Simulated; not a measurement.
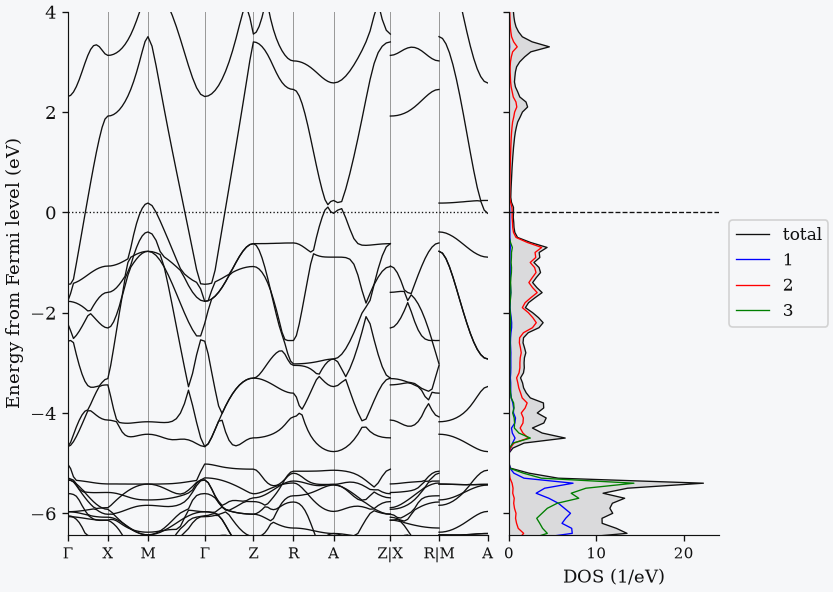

Band structure and density of states. Energies are counted from the Fermi level. The partial curves are projected on Löwdin-orthogonalised atomic shells.

Calculation on ZnHgO₂, space group P4/mmm (No. 123), 4 atoms in the cell.

Level of theory: DFT PBE, scalar-relativistic, plane waves, PAW, no spin polarisation, 12×12×14 k mesh, 420 eV cutoff.

### The numbered curves are projections. Which is which? The candidates: Hg 5d, O 2p, Zn 3d.

1 is Zn 3d; 2 is O 2p; 3 is Hg 5d.

### Metal, semiconductor or insulator?

A metal: 2 bands cross the Fermi level along this path.

The structure is an invented one, so it need not be a known or stable phase. Spin-orbit coupling is left out, which matters for Hg.

Timing: the PBE single point behind this (4 atoms in its input) took 63 s of wall time on one thread of Arm Neoverse V2, with a peak memory of 0.61 GiB. The host was shared, so the time is rough. The program was a development build.
